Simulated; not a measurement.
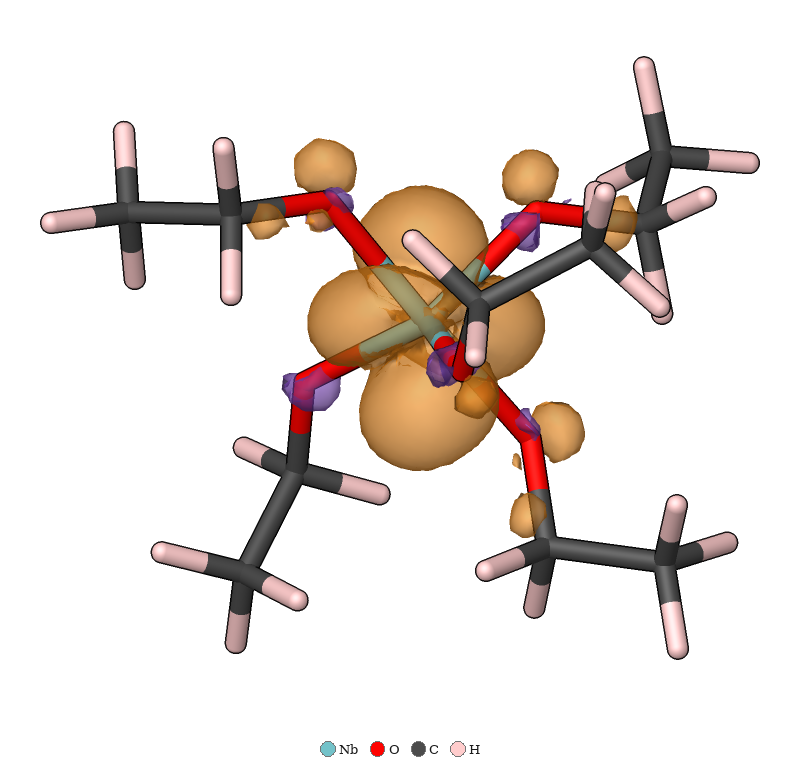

Figure. C$_{10}$H$_{25}$NbO$_{5}$ (Nb(OEt)5) (charge −1, doublet). Isosurfaces of the spin density (α minus β) at +0.02 (orange) and −0.02 e/Å³ (purple), seen at an oblique angle.

Geometry: PBE-D4/def2-SVP; core potentials replace the inner electrons of Nb; the highest occupied orbital lies above zero, a sign that basis and functional describe the outermost electron poorly.

All numbers below come from UKS PBE0-D4/def2-TZVP.

```xyz
41

Nb   -0.1128    0.2318    0.3451
O     0.3490    0.7582    2.2499
C     0.4706   -0.0902    3.3448
C    -0.8325   -0.1680    4.1497
H     0.7595   -1.1363    3.0410
H     1.2947    0.2588    4.0259
H    -0.7347   -0.8441    5.0280
H    -1.1181    0.8419    4.5124
H    -1.6455   -0.5359    3.4921
O    -0.6272   -0.2021   -1.5977
C    -0.4473   -1.4035   -2.2678
C     0.5997   -1.2717   -3.3827
H    -0.1149   -2.2263   -1.5749
H    -1.4122   -1.7631   -2.7252
H     0.7481   -2.2310   -3.9268
H     0.2904   -0.4962   -4.1165
H     1.5709   -0.9590   -2.9451
O     1.5492   -0.8302    0.2155
C     2.8086   -0.5005    0.7412
C     3.4869    0.6125   -0.0612
H     2.7276   -0.1753    1.8080
H     3.4565   -1.4139    0.7309
H     4.4891    0.8597    0.3517
H     3.6089    0.3099   -1.1225
H     2.8578    1.5266   -0.0385
O     0.1924    2.0825   -0.2836
C     0.2713    2.6070   -1.5832
C    -0.5729    3.8758   -1.7095
H     1.3390    2.8562   -1.8226
H    -0.0615    1.8480   -2.3313
H    -0.4805    4.3252   -2.7225
H    -1.6440    3.6459   -1.5274
H    -0.2604    4.6325   -0.9587
O    -1.8497   -0.5101    0.9366
C    -2.9034   -1.1268    0.2596
C    -2.8376   -2.6511    0.3770
H    -3.8786   -0.7717    0.6834
H    -2.8961   -0.8397   -0.8211
H    -3.6968   -3.1362   -0.1357
H    -1.8999   -3.0280   -0.0813
H    -2.8434   -2.9616    1.4431
```

Q: Which atoms carry the spin?

A: The unpaired spin (1 electron) lies mostly on Nb1 (about 0.8), in electrons by Hirshfeld's partition.

The PBE0-D4/def2-TZVP single point behind this (41 atoms in its input) took 23 s of wall time on one NVIDIA H100 GPU, with 2 threads of AMD EPYC 7R13. The command was `dft run in.yaml --threads 2 --pin off --events-out ev --progress --plain --max-ram 32768MiB --backend cuda --devices 0, --max-vram 18GiB`. The host and GPU were shared, so the time is rough. The program was a development build.
